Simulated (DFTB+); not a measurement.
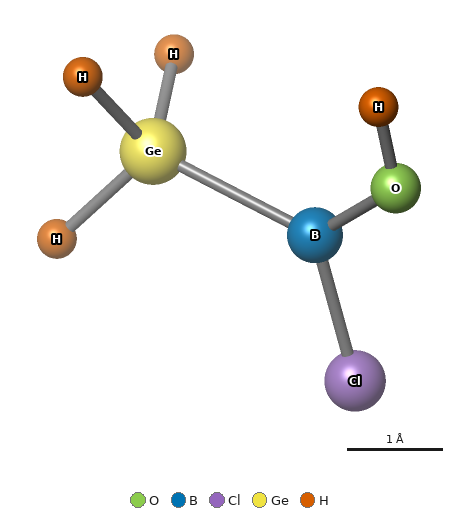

Fig. 1: The structure as given in the input (ball-and-stick view, seen at a tilt). Sticks mark near contacts. Bond lengths as drawn: B–Cl 1.72 Å, B–Ge 2.03 Å, B–O 1.33 Å, Ge–H 1.49 to 1.50 Å and H–O 0.96 Å.

**Energy and gradient calculation of GeBH4ClO**

The run: energy and gradient calculation of GeBH4ClO, SMILES O[B](Cl)[GeH3]. Method and program: GFN1-xTB, R-SCC, dispersion built in (DFTB+ 25.1).

The geometry comes from this level: GFN2-xTB.

**The input (dftb_in.hsd)**
```
# GFN1-XTB energy and gradient
Geometry = GenFormat {
  <<< "start.gen"
}
Hamiltonian = xTB {
  Method = "GFN1-xTB"
  Charge = 0
  MaxSCCIterations = 100
  Mixer = DIIS {
    InitMixingParameter = 0.4
  }
}
Analysis {
  PrintForces = Yes
}
Options {
  WriteResultsTag = Yes
}
InputVersion = 25.1
```

**File start.gen**
```
8 C
O B Cl Ge H
   1  1      1.763700      0.895990     -0.251390
   2  2      1.005470     -0.149610      0.067960
   3  3      1.858050     -1.578720      0.505130
   4  4     -1.025390     -0.218620      0.064010
   5  5      1.342970      1.718190     -0.508270
   6  5     -1.687910      1.056970      0.494590
   7  5     -1.624820     -0.447320     -1.287010
   8  5     -1.632070     -1.276890      0.914970
```

Machine: 1 thread of Intel Xeon (Granite Rapids), 144 GiB of memory available, shared host.

Command:
```bash
dftb+ > dftb.out
```

**The program's output**
```
|  DFTB+ development version (commit: a23bfb2)

Reading input file 'dftb_in.hsd'
Parser version: 14

--------------------------------------------------------------------------------

Processed input in HSD format written to 'dftb_pin.hsd'

Starting initialization...
--------------------------------------------------------------------------------
OpenMP threads:              1
Chosen random seed:          957332796
Current stacksize:           unlimited
Mode:                        Static calculation
Self consistent charges:     Yes
SCC-tolerance:                 0.100000E-04
Max. scc iterations:                    100
Shell resolved Hubbard:      Yes
Spin polarisation:           No
Nr. of up electrons:            12.000000
Nr. of down electrons:          12.000000
Periodic boundaries:         No
Electronic solver:           Relatively robust
Mixer:                       DIIS mixer
Mixing parameter:                  0.400000
Nr. of chrg. vectors to mix:              6
Max. SCC-cycles:                        100
tblite library version:      0.3.0
-> parametrization:          GFN1-xTB
-> repulsion:                Yes
-> dispersion:               Yes
-> halogen bonding:          Yes
-> electrostatics:           Yes
   -> isotropic:             Yes
   -> anisotropic:           No
   -> third-order:           Yes
Electronic temperature:              0.950045E-03 H      0.258520E-01 eV
Initial charges:             Set automatically (system chrg:   0.000E+00)
Included shells:             O:  s, p
                             B:  s, p
                            Cl:  s, p, d
                            Ge:  s, p, d
                             H:  s, s2
Extra options:
                             Mulliken analysis
                             Force calculation
Force type                   original

--------------------------------------------------------------------------------

***  Geometry step: 0

 iSCC Total electronic   Diff electronic      SCC error
    1   -0.14156783E+02    0.00000000E+00    0.12300794E+01
    2   -0.28049565E+02   -0.14156783E+02    0.91314659E+01
    3   -0.23709748E+02   -0.13892781E+02    0.44132617E+01
    4   -0.35405800E+02    0.43398167E+01    0.84612641E+01
    5   -0.82991915E+01   -0.11696052E+02    0.44620865E+01
    6   -0.51626488E+01    0.27106608E+02    0.10592922E+02
    7   -0.14380241E+02    0.31365427E+01    0.22758339E+01
    8   -0.13393410E+02   -0.92175922E+01    0.43105289E+01
    9   -0.12647266E+02    0.98683056E+00    0.42978626E+01
   10   -0.57418952E+02    0.74614394E+00    0.48054872E+01
   11   -0.13925448E+02   -0.44771686E+02    0.15648844E+01
   12   -0.17427157E+02    0.43493505E+02    0.21795457E+01
   13   -0.12805922E+02   -0.35017089E+01    0.30206706E+01
   14   -0.14225603E+02    0.46212350E+01    0.55816881E+00
   15   -0.14304199E+02   -0.14196812E+01    0.28271885E+00
   16   -0.14322092E+02   -0.78596492E-01    0.27297800E+00
   17   -0.14334560E+02   -0.17892235E-01    0.17244811E+00
   18   -0.14335690E+02   -0.12468461E-01    0.14440309E+00
   19   -0.14335605E+02   -0.11301184E-02    0.15139492E+00
   20   -0.14335075E+02    0.84996219E-04    0.66092068E-01
   21   -0.14336498E+02    0.53050100E-03    0.12328687E-01
   22   -0.14336473E+02   -0.14237628E-02    0.42042329E-02
   23   -0.14336468E+02    0.25587459E-04    0.15216336E-02
   24   -0.14336467E+02    0.53682171E-05    0.46753731E-03
   25   -0.14336467E+02    0.82602195E-06    0.36569601E-04
   26   -0.14336467E+02    0.40293198E-07    0.10851255E-04
   27   -0.14336467E+02    0.20028779E-09    0.92574619E-06

Total Energy:                      -14.2457368963 H         -387.6462 eV
Extrapolated to 0K:                -14.2457368963 H         -387.6462 eV
Total Mermin free energy:          -14.2457368963 H         -387.6462 eV
Force related energy:              -14.2457368963 H         -387.6462 eV

--------------------------------------------------------------------------------
--------------------------------------------------------------------------------
SCC                                    +       0.02 ( 80.6%)       0.03 ( 82.5%)
--------------------------------------------------------------------------------
Missing                                +       0.01 ( 19.4%)       0.01 ( 17.5%)
Total                                  =       0.03 (100.0%)       0.04 (100.0%)
--------------------------------------------------------------------------------
```

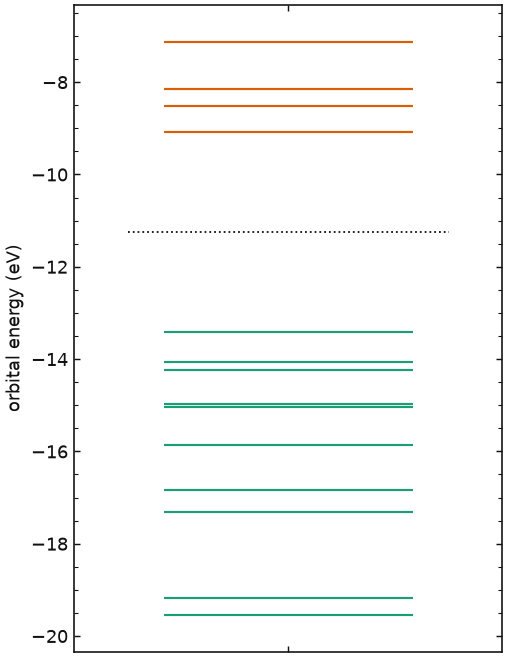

Fig. 2: Orbital energies near the frontier; the dotted line parts filled from empty levels, and levels within 0.02 eV of each other stand side by side. Highest filled −13.41 eV, lowest empty −9.08 eV, 4.33 eV apart.

**Summary**

```json
{"quantity": "outcome", "value": "converged"}
{"quantity": "total energy", "value": "−14.245737 hartree"}
{"quantity": "basis functions", "value": "34"}
{"quantity": "largest force", "value": "0.908 eV/Å"}
{"quantity": "HOMO", "value": "−13.41 eV"}
{"quantity": "LUMO", "value": "−9.08 eV"}
{"quantity": "dipole moment", "value": "2.44 D"}
{"quantity": "peak memory", "value": "0.071 GiB"}
```

**Notes**

Settings chosen away from the usual ones: mixer_damping.

Run time: the DFTB+ run behind this (8 atoms in its input) took 0.08 s on one thread of Intel Xeon 6975P-C (Granite Rapids). The machine was shared, so the time is rough.
